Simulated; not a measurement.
# What other settings do to the phonons of ScAs (model cell, started as CsCl type)

Which inputs matter for the phonons of ScAs (model cell, started as CsCl type), and which break the run?

Calculated with an electronic-structure code; DFT PBE, scalar-relativistic, plane waves, PAW; PAW set soft_1.

The structure was built from a prototype and need not be the compound's stable phase.

### Step 1. Starting point

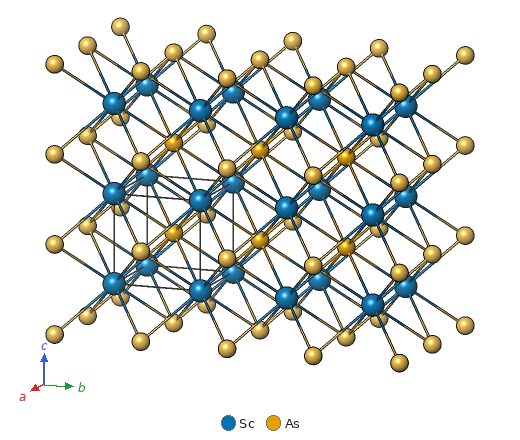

Start, viewed slightly off an axis; scandium blue, arsenic orange. 1×3×2 cells are drawn. Some periodic images of atoms are drawn too.

As a file:

```cif
data_structure
_symmetry_space_group_name_H-M 'Pm-3m'
_symmetry_Int_Tables_number 221
_cell_length_a 3.3902
_cell_length_b 3.3902
_cell_length_c 3.3902
_cell_angle_alpha 90.000
_cell_angle_beta 90.000
_cell_angle_gamma 90.000
_cell_volume 38.97
loop_
_atom_site_label
_atom_site_type_symbol
_atom_site_symmetry_multiplicity
_atom_site_Wyckoff_symbol
_atom_site_fract_x
_atom_site_fract_y
_atom_site_fract_z
_atom_site_occupancy
Sc1 Sc 1 a 0.00000 0.00000 0.00000 1
As1 As 1 b 0.50000 0.50000 0.50000 1
```

### Step 2. Zone-centre response

The cell comes from relaxations at this level that are not shown. The zone centre comes first: it holds the modes that light can see, as far as symmetry allows. No field response is asked, since the mesh shows no gap.

Contents of input.yaml:

```yaml
crystal:
  lattice:
    - [3.3902362257, 0.0, 0.0]
    - [0.0, 3.3902362257, 0.0]
    - [0.0, 0.0, 3.3902362257]
  atoms:
    - { symbol: Sc, position: [0.0, 0.0, 0.0] }
    - { symbol: As, position: [0.5, 0.5, 0.5] }
kpoints:
  mp_grid: { grid: [12, 12, 12] }
hamiltonian:
  xc: pbe
  pseudopotentials: { kind: paw, paw: { folder: soft_1 } }
scf:
  occupations: { method: methfessel_paxton, width: 0.2 }
output:
  eigenvalues: true
phonons:
  method: dfpt
```

Started as:

```
> dft run input.yaml --threads 4 --pin off --max-ram 10240MiB --backend cpu --events-out ev --progress --plain --runs-dir out
```

Numbers of over 12 decimals in the logs are rounded to 6 here.

Log:

```text
Engine: dft, aarch64-unknown-linux-gnu
Pseudopotentials: kind: paw
Pseudopotential: Sc, paw, valence charge 11, recommended cutoff 420 eV (normal), soft_1/Sc.paw
Pseudopotential: As, paw, valence charge 15, recommended cutoff 420 eV (normal), soft_1/As.paw
Functional definition: PBE
  parameter kappa = 0.804
  parameter beta = 0.066725
  exchange = pbe_x(kappa = kappa, mu = beta*pi^2/3)
  correlation = pbe_c(beta = beta)
Crystal: 2 atoms, lattice volume = 38.966 Å³
Basis set: ecut = 420 eV, 751 PW (Γ), exchange–correlation on 48×48×48 points (8 copies of the dense FFT grid, shifted against one another)
Bands: 17, of which v1, the nominal top of the filled ones, is band 13 counted from 1 (12 counted from 0)
Symmetry: 48 space group operations
k-points: 196 of 1728 (irreducible under 8 space group operations, time reversal used)
Non-local potential: Sc, projectors of the file, l = 0: 3, l = 1: 2, l = 2: 3, l = 3: 1
Non-local potential: As, projectors of the file, l = 0: 2, l = 1: 2, l = 2: 3, l = 3: 1
PAW form: soft (Blöchl's): semilocal exchange-correlation on the pseudo side does not see the compensation charge
PAW one-centre angular grid: Sc, 590 points (default); XC on 64 Gauss nodes
PAW one-centre angular grid: As, 590 points (default); XC on 64 Gauss nodes
Initial density: superposition of atomic densities (chi_scale 0.1, normalization cell, long waves kept (reshape's long-wave potential 0.00 eV rms))
Initial wavefunctions: pseudopotential atomic-orbital guess
Functional: x = pbe(κ = 0.804, μ = 0.219515), c = pbe(β = 0.066725)
SCF iter   1: F=—  HF=-6994.049094 eV  |F-HF|=—  |Δ(HF+E_count)|=         —  Δρ=4.68e-2  dr2=1.43e0  ethr=3.10e-3  ⟨swp⟩=5.0  Hψ=13652  notcnv=0
preconditioner: auto → none  [metal: Δε(μ)=0.005 eV  Ē_g=5.938 eV  σ=0.200 eV  W_gap=0.02  n_scr=6 (ndim 8)  ℏωp=16.8 eV  f_vac=0.000  D(μ)=3.20/eV (n_scr^D=32)  sad-step TF]
SCF iter   2: F=—  HF=-6993.856385 eV  |F-HF|=—  |Δ(HF+E_count)|=   1.93e-1  S|Δr|=    0.00e0  Δρ=2.90e-2  dr2=5.68e-1  ethr=3.10e-3  ⟨swp⟩=2.0  Hψ=5493  notcnv=0
SCF iter   3: F=—  HF=-6993.742607 eV  |F-HF|=—  |Δ(HF+E_count)|=   1.14e-1  S|Δr|=    0.00e0  Δρ=2.92e-3  dr2=3.18e-3  ethr=2.18e-3  ⟨swp⟩=2.4  Hψ=5446  notcnv=0
SCF iter   4: F=—  HF=-6993.737785 eV  |F-HF|=—  |Δ(HF+E_count)|=   4.82e-3  S|Δr|=    0.00e0  Δρ=1.37e-3  dr2=4.96e-4  ethr=1.22e-5  ⟨swp⟩=2.0  Hψ=6154  notcnv=0
SCF iter   5: F=—  HF=-6993.738312 eV  |F-HF|=—  |Δ(HF+E_count)|=   5.27e-4  S|Δr|=    0.00e0  Δρ=5.05e-4  dr2=8.43e-5  ethr=1.91e-6  ⟨swp⟩=3.0  Hψ=6705  notcnv=0
SCF iter   6: F=—  HF=-6993.738270 eV  |F-HF|=—  |Δ(HF+E_count)|=   4.16e-5  S|Δr|=    0.00e0  Δρ=1.02e-4  dr2=2.69e-6  ethr=3.24e-7  ⟨swp⟩=2.0  Hψ=5934  notcnv=0
SCF iter   7: F=—  HF=-6993.738272 eV  |F-HF|=—  |Δ(HF+E_count)|=   2.21e-6  S|Δr|=    0.00e0  Δρ=8.41e-6  dr2=1.69e-8  ethr=1.03e-8  ⟨swp⟩=2.9  Hψ=6342  notcnv=0
SCF iter   8: F=—  HF=-6993.738272 eV  |F-HF|=—  |Δ(HF+E_count)|=   1.51e-9  S|Δr|=    0.00e0  Δρ=5.92e-7  dr2=1.09e-10  ethr=6.49e-11  ⟨swp⟩=2.9  Hψ=6207  notcnv=0
SCF iter   9: F=-6993.738272 eV  HF=-6993.738272 eV  |F-HF|=0.00e0  |Δ(HF+E_count)|=  8.73e-11  S|Δr|=    0.00e0  Δρ=2.76e-8  dr2=2.00e-13  ethr=1.00e-12  ⟨swp⟩=5.1  Hψ=14153  notcnv=0
the search or the solves at the SCF's close seem to have found levels that the self-consistency loop had missed (the run counts 2). By its estimate they hold under 1e-12 electrons; where the run keeps them, the occupations were computed again with them
SCF 1 converged in 9 iterations: F = -6993.738272 eV  dr2 = 2.00e-13
  greatest PAW one-centre occupation: 0.999 electrons in one spin orbital (limit 2), on the As atom at site 1 (counted from 0), in its partial waves of l = 2
DFPT response loops at Γ: preconditioner auto → Kerker (q_TF=auto, 2.550 Å⁻¹) (partly filled bands, converged f_vac=0.000); β = 1.00, the filter's whole step (`scf.mixing.beta` (0.50) is not read by the response loops under this deck's `scf.mixing.preconditioner`; to damp them name `kerker` or `kerker_dos`, under which they read `scf.mixing.beta`, and type it under 1.00, their step now; both keys bind the ground state too); Broyden in place of MSR1
SCF converged after 9 iterations
Stability not checked: this state was not tested for a lower state beside it, because cold or Methfessel-Paxton smearing, or corrected tetrahedra, fill the levels in a way that the test cannot read (fill_not_monotonic; see scf.lower_state_search)
Free energy (F): -6993.738272 eV
Harris-Foulkes:  -6993.738272 eV  (|F-HF|=0.00e0)
Internal energy: -6993.739837 eV  (E = F + TS)
E sigma→0 (E₀):  -6993.738664 eV
Entropy (-TS):   0.001565 eV (0.783 meV/atom)
Fermi energy:    11.942920 eV
--- Per-component energies (eV) ---
  E_band       = -347.852990
  E_kinetic    = 306.360574
  E_local      = -2544.623521  (includes V_loc(G=0)·N_el)
  E_nonlocal   = -250.652876
  E_hartree    = 1303.693462
  E_xc         = -157.453402
  E_vxc        = -180.915714  (∫ρ·V_xc dr)
  E_paw        = -3004.211860  (= ΣΔE_a)
  E_vpaw       = -285.408409  (= ΣTr[D̂ρ^β])
  E_aug_tail   = 0.000047  (compensation charges beyond the density's cutoff)
  E_ewald      = -2646.852261
  E_smearing   = 0.001565  (= −TS)
  E_closure    = 0.000000  (closes the sum)
  Σ components = -6993.738272   (vs F -6993.738272, Δ=0.00e0)
--- Band table (eV; the first three rows and the last of 196) ---
  k-point 0: bands = [... 9 lower, -0.4392, 11.2674, 11.2674, 12.3125, 12.3125, 12.3125, 14.3139, 14.3139]
  k-point 1: bands = [... 9 lower, -0.3642, 10.6998, 11.3103, 12.1928, 12.1928, 12.4652, 14.3250, 14.4899]
  k-point 2: bands = [... 9 lower, -0.1469, 9.5309, 11.4324, 11.9256, 11.9256, 12.8491, 14.3555, 14.9295]
  k-point 195: bands = [... 9 lower, 3.2478, 7.7583, 7.7583, 7.7583, 15.0178, 15.0178, 15.0178, 15.2683]
--- Phonons (Γ-DFPT): 2 representative perturbations + reference, on 196 of 1728 k-points (Σ response iterations 6) ---
  k mesh reduced under 8 symmetry operations, with k and −k counted as one. Each operation leaves every solved perturbation unchanged. A smaller set is not used because it would not reduce the number of displacements times k-points to solve
  ASR residual: 7.002e-6 → 0.000e0 eV/Å²; symmetrization residual: 4.086e-6 eV/Å²
  ASR residual per site (eV/Å²): 7.00e-6 7.56e-8
  Γ frequencies (cm⁻¹): 0.00 0.00 0.00 116.77 116.77 116.77
  non-analytic LO–TO correction: not included (Born effective charges unavailable; polar crystals: no LO–TO splitting at Γ)
```

Run time: 7.4 s. Hardware: 4 threads of Arm Neoverse V2, shared host; peak memory 0.67 GiB.

Numbers from this step:

| Property | Result |
| --- | --- |
| volume per atom | 19.48 Å³ |
| gap on the k-mesh | 0 eV |
| sum-rule residual before enforcement | 7.00e-6 eV/Å² |
| point group | m-3m |
| highest optical mode at the zone centre (no LO-TO term) | 116.8 cm⁻¹ |
| lowest optical zone-centre mode | 116.8 cm⁻¹ |

Patterns of degenerate modes are one choice out of their space. The modes at Γ (shares of kinetic energy by element, %):

| mode | frequency (cm⁻¹) | symmetry | Sc % | As % |
| --- | --- | --- | --- | --- |
| 1 | 0.0 | acoustic | 38 | 62 |
| 2 | 0.0 | acoustic | 38 | 62 |
| 3 | 0.0 | acoustic | 38 | 62 |
| 4 | 116.8 | T1u | 62 | 38 |
| 5 | 116.8 | T1u | 62 | 38 |
| 6 | 116.8 | T1u | 62 | 38 |

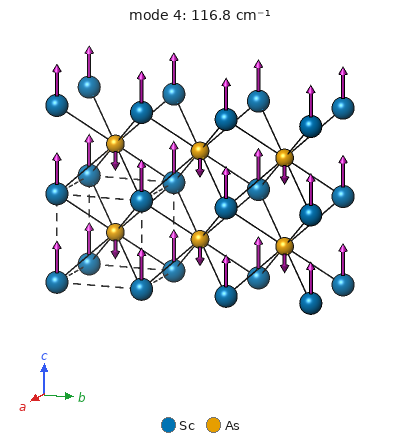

Displacement patterns of mode 4 at Γ; arrows are exaggerated. 1×3×2 cells are drawn. Some periodic images of atoms are drawn too.

Before it was imposed, the acoustic sum rule was missed by 7.0e-6 eV/Å². Small misses are needed for a sound result but don't prove that mesh and cutoff are converged. The lowest optical mode is real, 117 cm⁻¹.

### Step 3. The dispersion

Stability and thermal properties need the whole zone. Linear response on a 4×4×4 q mesh gives force constants as far as a supercell of that size would.

input.yaml: that of step 2 with these lines changed.

```diff
@@ -19 +19,8 @@
   method: dfpt
+  qmesh: [4, 4, 4]
+  temperatures: { t_max: 1000, t_step: 50 }
+  qpath:
+    path:
+      - [[0.0, 0.0, 0.0], [0.0, 0.5, 0.0], [0.5, 0.5, 0.0], [0.0, 0.0, 0.0], [0.5, 0.5, 0.5], [0.0, 0.5, 0.0]]
+      - [[0.5, 0.5, 0.5], [0.5, 0.5, 0.0]]
+    npoints: 10
```

Log:

```text
[...]
Crystal: 2 atoms, lattice volume = 38.966 Å³
Basis set: ecut = 420 eV, 751 PW (Γ), exchange–correlation on 48×48×48 points (8 copies of the dense FFT grid, shifted against one another)
Bands: 17, of which v1, the nominal top of the filled ones, is band 13 counted from 1 (12 counted from 0)
Symmetry: 48 space group operations
k-points: 84 of 1728
[...]
SCF iter   1: F=—  HF=-6994.049105 eV  |F-HF|=—  |Δ(HF+E_count)|=         —  Δρ=4.68e-2  dr2=1.43e0  ethr=3.10e-3  ⟨swp⟩=5.0  Hψ=5850  notcnv=0
[...]
SCF iter   9: F=-6993.738272 eV  HF=-6993.738272 eV  |F-HF|=9.09e-13  |Δ(HF+E_count)|=  8.37e-11  S|Δr|=    0.00e0  Δρ=2.74e-8  dr2=1.99e-13  ethr=1.00e-12  ⟨swp⟩=5.1  Hψ=6054  notcnv=0
[...]
SCF 1 converged in 9 iterations: F = -6993.738272 eV  dr2 = 1.99e-13
[...]
iter 1 solved again at ethr=1.95e-8 eV; its pass at ethr=3.10e-3 eV (dr2=5.08e-6 eV) is discarded
SCF iter   1: F=—  HF=-6993.738271 eV  |F-HF|=—  |Δ(HF+E_count)|=         —  Δρ=3.39e-7  dr2=2.12e-11  ethr=1.95e-8  ⟨swp⟩=2.9  Hψ=9774  notcnv=0
eigensolver tolerance schedule: the retry pair's looser diagonalisation over-reported the residual by 240026.83 of it (diagonalisation noise at an unbounded share of the residual, at the tolerance the schedule requests for it); recorded, not acted on — ethr = c·dr2/N_el stays at c = 1.0e-1
[...]
SCF iter   2: F=—  HF=-6993.738272 eV  |F-HF|=—  |Δ(HF+E_count)|=   1.16e-6  S|Δr|=    0.00e0  Δρ=2.34e-7  dr2=1.26e-11  ethr=1.00e-12  ⟨swp⟩=2.8  Hψ=2831  notcnv=0
SCF iter   3: F=-6993.738272 eV  HF=-6993.738272 eV  |F-HF|=7.28e-12  |Δ(HF+E_count)|=  3.64e-12  S|Δr|=    0.00e0  Δρ=1.29e-7  dr2=3.55e-12  ethr=1.00e-12  ⟨swp⟩=2.5  Hψ=3226  notcnv=0
SCF 2 converged in 3 iterations: F = -6993.738272 eV  dr2 = 3.55e-12
phonons: the bands overlap, so this run is a metal and interpolates without the dipole-dipole term. If the crystal is really an insulator or semiconductor, its LO-TO splitting is missing
NSCF: frozen V_eff on 84 k-points
[...]
DFPT response loops at q = (0, 0, 0) (fractional): preconditioner auto → Kerker (q_TF=auto, 2.550 Å⁻¹) (partly filled bands, converged f_vac=0.000); β = 1.00, the filter's whole step (`scf.mixing.beta` (0.50) is not read by the response loops under this deck's `scf.mixing.preconditioner`; to damp them name `kerker` or `kerker_dos`, under which they read `scf.mixing.beta`, and type it under 1.00, their step now; both keys bind the ground state too); Broyden in place of MSR1
[...]
SCF converged after 9 iterations
[...]
Free energy (F): -6993.738272 eV
[...]
Internal energy: -6993.739837 eV  (E = F + TS)
E sigma→0 (E₀):  -6993.738664 eV
Entropy (-TS):   0.001565 eV (0.783 meV/atom)
Fermi energy:    11.942920 eV
[...]
--- Band table (eV; the first three rows and the last of 84) ---
  k-point 0: bands = [... 9 lower, -0.4392, 11.2674, 11.2674, 12.3125, 12.3125, 12.3125, 14.3139, 14.3139]
  k-point 1: bands = [... 9 lower, -0.3642, 10.6998, 11.3103, 12.1928, 12.1928, 12.4652, 14.3250, 14.4899]
  k-point 2: bands = [... 9 lower, -0.1469, 9.5309, 11.4324, 11.9256, 11.9256, 12.8491, 14.3555, 14.9295]
  k-point 83: bands = [... 9 lower, 3.2478, 7.7583, 7.7583, 7.7583, 15.0178, 15.0178, 15.0178, 15.2683]
--- Phonons (Γ-DFPT): 2 representative perturbations + reference (Σ response iterations 6) ---
  ASR residual: 1.250e-5 → 0.000e0 eV/Å²; symmetrization residual: 2.035e-6 eV/Å²
  ASR residual per site (eV/Å²): 1.25e-5 3.73e-6
  Γ frequencies (cm⁻¹): 0.00 0.00 0.00 116.77 116.77 116.77
--- Phonons (arbitrary-q DFPT): 10 irreducible q on the 4×4×4 mesh ---
  q = [0.0000, 0.0000, 0.0000] (star 1, of the zone-centre solve; hermiticity 2.89e-6, symmetrization 3.55e-11): -0.00 -0.00 0.00 116.77 116.77 116.77
  q = [0.0000, 0.0000, 0.2500] (star 6, 4 solved perturbations in 1848 linear systems a pass and spin channel, the states on 588 of 1728 k-point pairs; hermiticity 1.04e-6, symmetrization 2.09e-12): -94.59 -94.59 86.82 86.82 119.13 151.48
[...]
q = [0.0000, 0.2500, -0.5000] (star 12, 6 solved perturbations on 588 of 1728 k-point pairs; hermiticity 6.76e-7, symmetrization 5.73e-8): -103.44 27.87 89.01 103.07 153.55 200.51
[...]
sum rule: each row above includes the acoustic sum rule's correction from the zone centre's row sums; it moved no ω² by more than (0.27 cm⁻¹)²
  mesh force constants: q→R imaginary residual 2.79e-18; ASR residual 1.250e-5 → 0.000e0 eV/Å²; symmetrization residual 2.665e-15 eV/Å²
  interpolated dispersion: 62 rows × 6 modes
  density of states and harmonic sums: on the 20×20×20 q-mesh, interpolated from the force constants of a 4×4×4 supercell (no non-analytic term)
  largest difference from the sums on the solved wave vectors: F 5.67e-2 eV, S 8.28e-5 and C_V 2.61e-5 eV/K
  zero-point energy: 0.036722 eV/cell   skipped modes (ω ≤ 0): 320, of them read as no rigid motion or as one in doubt: 317 (1.099e0 modes/cell left out, lowest -139.42 cm⁻¹)   left out of the sums: 1.83e-1 of the cell's modes: C_V's classical limit lies that fraction below 3 k_B per atom; for a crystal, a wire or a layer, F and S can be off by more, and a phonons.interpolated_qmesh denser along its periods is the remedy for the sampling
```

It took 3.6 min on 4 threads; peak memory 1.9 GiB.

This step gave:

```yaml
sum_rule_residual_before_enforcement: 1.25e-5 eV/Å²
lowest_frequency_on_the_path: -139.4 cm⁻¹
highest_frequency_on_the_path_or_at_a_solved_wavevector: 201.6 cm⁻¹
lowest_mode_on_the_q_mesh_acoustic_modes_at_gamma_apart: -139.4 cm⁻¹
```

Frequencies (cm⁻¹) solved at each irreducible wavevector; negative means imaginary. Frequencies by wavevector, by row:

| q in reciprocal lattice units | star | mode 1 | mode 2 | mode 3 | mode 4 | mode 5 | mode 6 |
| --- | --- | --- | --- | --- | --- | --- | --- |
| 0 0 0 | 1 | 0 | 0 | 0 | 116.8 | 116.8 | 116.8 |
| 0 0 0.25 | 6 | -94.6 | -94.6 | 86.8 | 86.8 | 119.1 | 151.5 |
| 0 0 -0.5 | 3 | -139.4 | -139.4 | 52 | 52 | 158.2 | 192.9 |
| 0 0.25 0.25 | 12 | -97.3 | 84.6 | 88.7 | 98.7 | 120.8 | 172.1 |
| 0 0.25 -0.5 | 12 | -103.4 | 27.9 | 89 | 103.1 | 153.6 | 200.5 |
| 0 -0.5 -0.5 | 3 | -138.9 | -104.3 | 79.6 | 79.6 | 199.4 | 199.4 |
| 0.25 0.25 0.25 | 8 | 75.8 | 75.8 | 101.5 | 137.6 | 145.5 | 145.5 |
| 0.25 0.25 -0.5 | 12 | 68.4 | 78.7 | 100.4 | 111.9 | 154.7 | 199.7 |
| 0.25 -0.5 -0.5 | 6 | 70.6 | 105.8 | 105.8 | 115.2 | 189.4 | 189.4 |
| -0.5 -0.5 -0.5 | 1 | 114.8 | 114.8 | 114.8 | 174.9 | 174.9 | 174.9 |

Symmetry leaves 10 wavevectors to solve. The lowest mode among them, the acoustic zeros apart, lies at q = (0, 0, -0.5) and is imaginary, 139.4i cm⁻¹, so the energy falls along it.

### Step 4. Test: a path without a q mesh

The change under test: a path without a q mesh. Against the base run the input also has a cap on SCF iterations.

This step: DFT PBE, scalar-relativistic, plane waves, PAW.

input.yaml, the sections that differ from step 3:

```yaml
scf:
  occupations: { method: methfessel_paxton, width: 0.2 }
  max_iter: 70
phonons:
  method: dfpt
  qpath: { path: [[0, 0, 0], [0.5, 0, 0]], npoints: 10 }
# crystal, kpoints, hamiltonian, output: as in step 3
```

Log:

```text
Error: invalid value for `phonons.qpath`: set with method: dfpt but no qmesh — the dispersion is interpolated from the force constants that qmesh's solves give; without qmesh the run has at most the zone centre's force constants, and it interpolates nothing from them; set qmesh ([4, 4, 4], say), the mesh of wave vectors that is solved, alongside qpath
```

Wall time 0.01 s (4 threads); peak memory 0.031 GiB.

The input was rejected at the start.

The program's message: “Error: invalid value for `phonons.qpath`: set with method: dfpt but no qmesh — the dispersion is interpolated from the force constants that qmesh's solves give; without qmesh the run has at most the z …”

The fault put into the input: a path without a q mesh.

(Continued in part 2 of 2.)

[Logs are printed without paths, hosts, clocks, repeated set-up lines and the standing remarks that a program may print on its own settings, such as how far it seeks lower states.]

[Hosts, paths, dates, database ids (printed as entryN), source tags and the programs' standing remarks are cut or masked in the printed files.]
